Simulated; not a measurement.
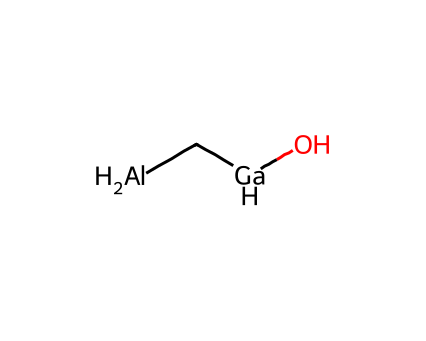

Structural formula above. The geometry was computed by an optimisation with PBE-D4/def2-SVP. No frequency run is at hand to confirm it as a minimum.

Describe the 3D structure.

Formula CH₆AlGaO. Its SMILES string is `[OH][GaH][CH2][AlH2]`. The point group is C1. Coordination: 1 O bent; 1 Ga trigonal planar; 1 C tetrahedral; 1 Al trigonal planar.

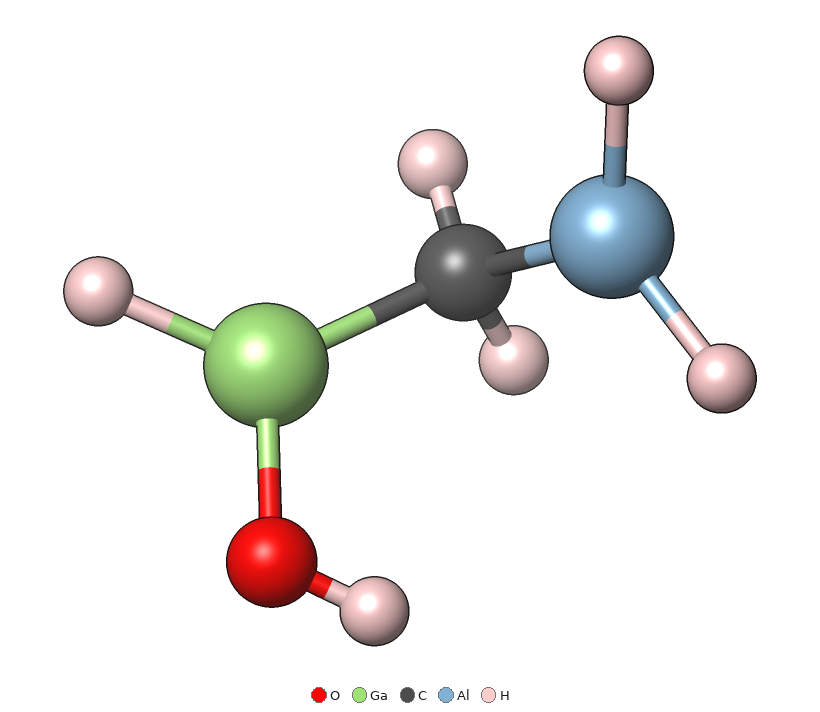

The calculation behind this (10 atoms in its input) took 33 s of wall time on 4 threads of Arm Neoverse N1. The host was shared with other jobs. The program was a development build.
